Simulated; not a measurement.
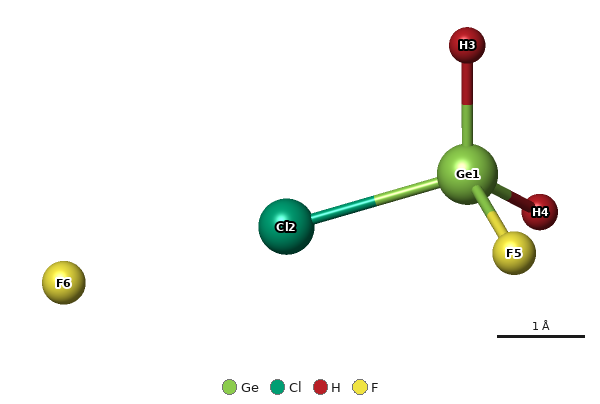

**Figure 1.** The input geometry (ball-and-stick view, seen at a tilt; atoms are numbered from 1 in the order of the input). Sticks mark near contacts. Bond lengths as drawn: Cl–Ge 2.20 Å, F–Ge 1.73 Å and Ge–H 1.53 Å.

**Run report: GeH$_{2}$ClF$_{2}$, geometry relaxation (part 1 of 2)**

System: GeH$_{2}$ClF$_{2}$, multiplicity 2.
Method: UKS PBE0/def2-SVP.

It belongs to a series of runs on one base structure; here: end point A relaxed. Figures and captions count atoms from 1; the log counts them from 0 in places.

**The input**
```yaml
crystal:
  periodic: [false, false, false]
  atoms:
    - { symbol: Ge, position_ang: [0.028557, 0.04886, -0.084258] }
    - { symbol: Cl, position_ang: [-0.012339, -0.021357, 2.111515] }
    - { symbol: H, position_ang: [1.489332, -0.046912, -0.527302] }
    - { symbol: H, position_ang: [-0.784692, 1.265968, -0.52763] }
    - { symbol: F, position_ang: [-0.793332, -1.374696, -0.633593] }
    - { symbol: F, position_ang: [0.012774, 0.022036, 4.809467] }
magnetization:
  spin_polarized: true
  initial_magnetization: 1
basis:
  gaussian: { orbitals: def2-SVP }
hamiltonian:
  xc: pbe0
relax:
  f_tol: 0.03
  max_steps: 50
output:
  orbitals: {}
```

Run as:
```bash
dft run input.yaml --threads 2 --pin off --max-ram 3072MiB --backend cpu --events-out ev --progress --plain --runs-dir out
```

**Output**
```
The last accepted step is kept in [file] (removed where the run ends without a failure and the disk answers)
Engine: dft, x86_64-unknown-linux-gnu
Functional definition: PBE0
  parameter a = 0.25
  parameter kappa = 0.804
  parameter beta = 0.06672455060314922
  exchange = (1 - a)*pbe_x(kappa = kappa, mu = beta*pi^2/3) + a*exact_x
  correlation = pbe_c(beta = beta)
895 factors; integrals over basis functions are off by at most 3.3e-4 eV
mean field evaluation 1: about -74462.4440 eV, gradient 4.3e1 eV
mean field evaluation 2: about -74109.3741 eV, gradient 1.3e2 eV
mean field evaluation 4: about -74462.7939 eV, gradient 3.6e1 eV
mean field evaluation 8: about -74473.4528 eV, gradient 1.2e1 eV
mean field evaluation 16: about -74473.9939 eV, gradient 8.9e-3 eV
mean field evaluation 32: about -74474.0710 eV, gradient 7.9e-2 eV
mean field -74474.08046831 eV, -2736.8719768655 hartree, gradient 9.0e-8 eV, S^2 0.751285; 4 other end points of the search recorded, 0 dependent functions left out
the calculation of the forces begins
reference -74474.08048808 eV, -2736.8719775920 hartree; 35, 34 occupied and 53, 54 virtual orbitals, 895 factors
relax step   1: F+E_penalty+E_count = -74474.08046831 eV  Δ(F+E_penalty+E_count) = +0.000e0 eV  max|allowed force component| = 7.251e-1 eV/Å  Δτ_max = 0.0000 Å  (215 SCF iters, accepted)
these checks for a lower state are left out or cut short: starts, cluster_reference, orbital_swaps, neighbouring_geometries, increment
895 factors; integrals over basis functions are off by at most 3.1e-4 eV
mean field evaluation 64: about -74474.0827 eV, gradient 7.7e-3 eV
mean field -74474.09886010 eV, -2736.8726527515 hartree, gradient 8.6e-6 eV, S^2 0.751284; 0 other end points of the search recorded, 0 dependent functions left out
[... from here on the field's lines of each further geometry are left out, up to the last ...]
relax step   2: F+E_penalty+E_count = -74474.09886010 eV  Δ(F+E_penalty+E_count) = -1.839e-2 eV  max|allowed force component| = 1.274e-1 eV/Å  Δτ_max = 0.0357 Å  (65 SCF iters, accepted)
relax step   3: F+E_penalty+E_count = -74474.10039580 eV  Δ(F+E_penalty+E_count) = -1.536e-3 eV  max|allowed force component| = 6.643e-2 eV/Å  Δτ_max = 0.0262 Å  (64 SCF iters, accepted)
relax step   4: F+E_penalty+E_count = -74474.10272233 eV  Δ(F+E_penalty+E_count) = -2.327e-3 eV  max|allowed force component| = 1.413e-1 eV/Å  Δτ_max = 0.0607 Å  (63 SCF iters, accepted)
relax step   5: F+E_penalty+E_count = -74474.11368091 eV  Δ(F+E_penalty+E_count) = -1.096e-2 eV  max|allowed force component| = 2.906e-1 eV/Å  Δτ_max = 0.1987 Å  (57 SCF iters, accepted)
relax step   6: F+E_penalty+E_count = -74474.15012918 eV  Δ(F+E_penalty+E_count) = -3.645e-2 eV  max|allowed force component| = 3.793e-1 eV/Å  Δτ_max = 0.1934 Å  (61 SCF iters, accepted)
relax step   7: F+E_penalty+E_count = -74474.19508970 eV  Δ(F+E_penalty+E_count) = -4.496e-2 eV  max|allowed force component| = 2.114e-1 eV/Å  Δτ_max = 0.2000 Å  (59 SCF iters, accepted)
relax step   8: F+E_penalty+E_count = -74474.23585881 eV  Δ(F+E_penalty+E_count) = -4.077e-2 eV  max|allowed force component| = 1.304e-1 eV/Å  Δτ_max = 0.1951 Å  (61 SCF iters, accepted)
relax step   9: F+E_penalty+E_count = -74474.27317895 eV  Δ(F+E_penalty+E_count) = -3.732e-2 eV  max|allowed force component| = 8.206e-2 eV/Å  Δτ_max = 0.1950 Å  (61 SCF iters, accepted)
relax step  10: F+E_penalty+E_count = -74474.31432127 eV  Δ(F+E_penalty+E_count) = -4.114e-2 eV  max|allowed force component| = 1.689e-1 eV/Å  Δτ_max = 0.1951 Å  (63 SCF iters, accepted)
relax step  11: F+E_penalty+E_count = -74474.35911832 eV  Δ(F+E_penalty+E_count) = -4.480e-2 eV  max|allowed force component| = 1.644e-1 eV/Å  Δτ_max = 0.1950 Å  (45 SCF iters, accepted)
relax step  12: F+E_penalty+E_count = -74474.41055330 eV  Δ(F+E_penalty+E_count) = -5.143e-2 eV  max|allowed force component| = 2.001e-1 eV/Å  Δτ_max = 0.1952 Å  (43 SCF iters, accepted)
relax step  13: F+E_penalty+E_count = -74474.46592376 eV  Δ(F+E_penalty+E_count) = -5.537e-2 eV  max|allowed force component| = 2.550e-1 eV/Å  Δτ_max = 0.2000 Å  (44 SCF iters, accepted)
relax step  14: F+E_penalty+E_count = -74474.53457971 eV  Δ(F+E_penalty+E_count) = -6.866e-2 eV  max|allowed force component| = 2.625e-1 eV/Å  Δτ_max = 0.1952 Å  (44 SCF iters, accepted)
relax step  15: F+E_penalty+E_count = -74474.60643938 eV  Δ(F+E_penalty+E_count) = -7.186e-2 eV  max|allowed force component| = 2.991e-1 eV/Å  Δτ_max = 0.1953 Å  (42 SCF iters, accepted)
relax step  16: F+E_penalty+E_count = -74474.67559195 eV  Δ(F+E_penalty+E_count) = -6.915e-2 eV  max|allowed force component| = 6.160e-1 eV/Å  Δτ_max = 0.1959 Å  (42 SCF iters, accepted)
relax step  17: F+E_penalty+E_count = -74474.73488916 eV  Δ(F+E_penalty+E_count) = -5.930e-2 eV  max|allowed force component| = 2.862e-1 eV/Å  Δτ_max = 0.1940 Å  (43 SCF iters, accepted)
relax step  18: F+E_penalty+E_count = -74474.76679221 eV  Δ(F+E_penalty+E_count) = -3.190e-2 eV  max|allowed force component| = 2.166e-1 eV/Å  Δτ_max = 0.0681 Å  (39 SCF iters, accepted)
relax step  19: F+E_penalty+E_count = -74474.77885860 eV  Δ(F+E_penalty+E_count) = -1.207e-2 eV  max|allowed force component| = 1.595e-1 eV/Å  Δτ_max = 0.0730 Å  (39 SCF iters, accepted)
relax step  20: F+E_penalty+E_count = -74474.78396619 eV  Δ(F+E_penalty+E_count) = -5.108e-3 eV  max|allowed force component| = 1.765e-1 eV/Å  Δτ_max = 0.0569 Å  (39 SCF iters, accepted)
relax step  21: F+E_penalty+E_count = -74474.79294554 eV  Δ(F+E_penalty+E_count) = -8.979e-3 eV  max|allowed force component| = 1.916e-1 eV/Å  Δτ_max = 0.0521 Å  (40 SCF iters, accepted)
relax step  22: F+E_penalty+E_count = -74474.83768126 eV  Δ(F+E_penalty+E_count) = -4.474e-2 eV  max|allowed force component| = 2.227e0 eV/Å  Δτ_max = 0.1954 Å  (46 SCF iters, accepted)
relax step  23: F+E_penalty+E_count = -74475.05837117 eV  Δ(F+E_penalty+E_count) = -2.207e-1 eV  max|allowed force component| = 1.897e0 eV/Å  Δτ_max = 0.1948 Å  (48 SCF iters, accepted)
relax step  24: F+E_penalty+E_count = -74475.24801464 eV  Δ(F+E_penalty+E_count) = -1.896e-1 eV  max|allowed force component| = 1.436e0 eV/Å  Δτ_max = 0.1947 Å  (58 SCF iters, accepted)
relax step  25: F+E_penalty+E_count = -74475.35768811 eV  Δ(F+E_penalty+E_count) = -1.097e-1 eV  max|allowed force component| = 2.517e-1 eV/Å  Δτ_max = 0.2000 Å  (59 SCF iters, accepted)
relax step  26: F+E_penalty+E_count = -74475.38682964 eV  Δ(F+E_penalty+E_count) = -2.914e-2 eV  max|allowed force component| = 1.150e-1 eV/Å  Δτ_max = 0.1994 Å  (56 SCF iters, accepted)
relax step  27: F+E_penalty+E_count = -74475.39154421 eV  Δ(F+E_penalty+E_count) = -4.715e-3 eV  max|allowed force component| = 5.806e-2 eV/Å  Δτ_max = 0.1016 Å  (97 SCF iters, accepted)
relax step  28: F+E_penalty+E_count = -74475.39225957 eV  Δ(F+E_penalty+E_count) = -7.154e-4 eV  max|allowed force component| = 1.098e-1 eV/Å  Δτ_max = 0.0766 Å  (98 SCF iters, accepted)
relax step  29: F+E_penalty+E_count = -74475.39268526 eV  Δ(F+E_penalty+E_count) = -4.257e-4 eV  max|allowed force component| = 4.085e-2 eV/Å  Δτ_max = 0.0167 Å  (91 SCF iters, accepted)
the calculation of the forces begins
reference -74475.39276429 eV, -2736.9202028535 hartree; 35, 34 occupied and 53, 54 virtual orbitals, 895 factors
relax step  30: F+E_penalty+E_count = -74475.39274098 eV  Δ(F+E_penalty+E_count) = -5.572e-5 eV  max|allowed force component| = 4.336e-3 eV/Å  Δτ_max = 0.0088 Å  (50 SCF iters, accepted)
895 factors; integrals over basis functions are off by at most 6.5e-4 eV
mean field evaluation 352: about -74475.3927 eV, gradient 1.2e-2 eV
```

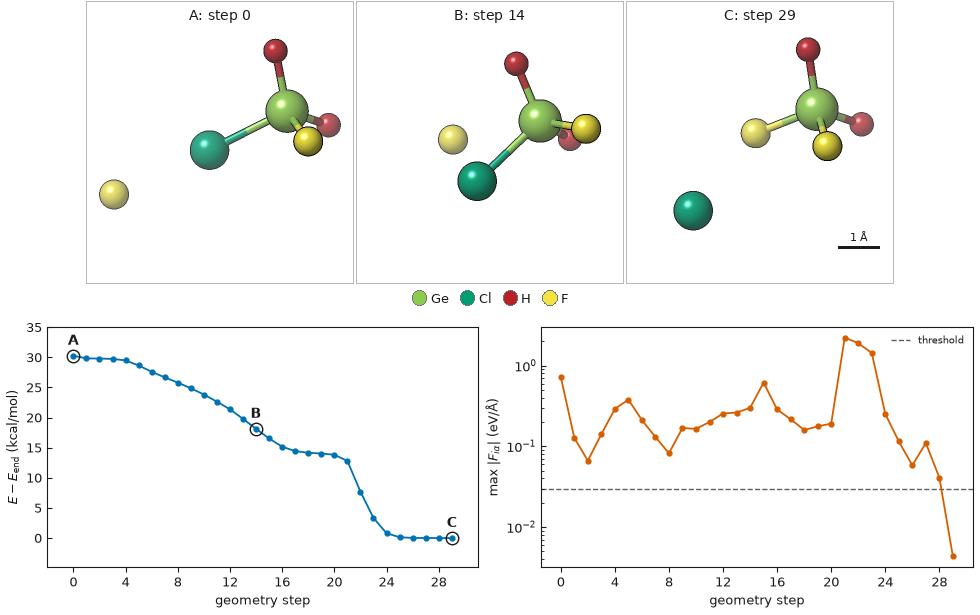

**Figure 2.** Frames of the relaxation (ball-and-stick view, seen at a tilt) above the curves, on which the letters mark them (the first geometry is step 0 here and step 1 in the log).

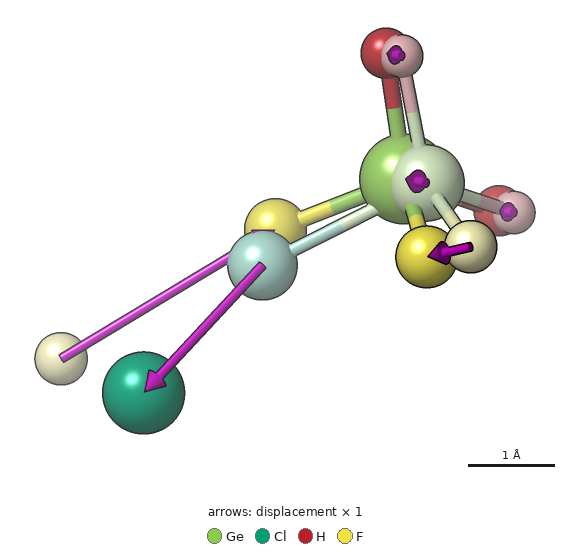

**Figure 3.** Start (faint) and end (solid) with the displacements as pink arrows, at true length (ball-and-stick view, seen at a tilt). The two geometries are laid on each other by the best rigid fit. The energy falls by 30.3 kcal/mol in 29 geometry steps. Largest force component: 0.73 eV/Å at the start, 0.0043 eV/Å at the end. The atom that moves furthest after the best rigid fit is F6 (2.94 Å). Largest moves by element: F 2.94 Å, Cl 2.13 Å, Ge 0.39 Å, H 0.27 Å. Among the contacts that change: Ge1–F6 4.894 → 1.740 Å, Ge1–Cl2 2.197 → 3.948 Å, Ge1–F5 1.733 → 1.726 Å. New bonds form: Ge1–F6 (4.89 → 1.74 Å). Bonds break: Ge1–Cl2 (2.20 → 3.95 Å). (Atoms are counted from 1 in the order of the input.)

```
mean field -74475.39274098 eV, -2736.9202019969 hartree, gradient 6.9e-6 eV, S^2 0.752231; 5 other end points of the search recorded, 0 dependent functions left out
the calculation of the forces begins
reference -74475.39276429 eV, -2736.9202028535 hartree; 35, 34 occupied and 53, 54 virtual orbitals, 895 factors
Total energy: -74475.39276429 eV, -2736.9202028535 hartree
Atom 0 at     0.257364     0.444057     0.329509 Å, force    -0.002073    -0.003766    -0.002234 eV/Å
Atom 1 at    -1.100678    -1.901403     3.200193 Å, force    -0.000941    -0.001619     0.001117 eV/Å
Atom 2 at     1.746801     0.378872    -0.002446 Å, force    -0.003641     0.001953    -0.001086 eV/Å
Atom 3 at    -0.541843     1.702333    -0.003473 Å, force     0.003472    -0.002230    -0.001053 eV/Å
Atom 4 at    -0.521464    -0.903376    -0.416262 Å, force     0.002459     0.004336     0.000693 eV/Å
Atom 5 at     0.100120     0.173415     2.040677 Å, force     0.000723     0.001326     0.002563 eV/Å
Dipole moment:     0.279493     0.483078    -0.331833 e Å
```

Cost: the PBE0/def2-SVP relaxation behind this (6 atoms in its input) took 2.2 min on 2 threads of Intel Xeon Platinum 8488C (Sapphire Rapids), with a peak memory of 0.34 GiB. The host was shared, and the program was a development build.
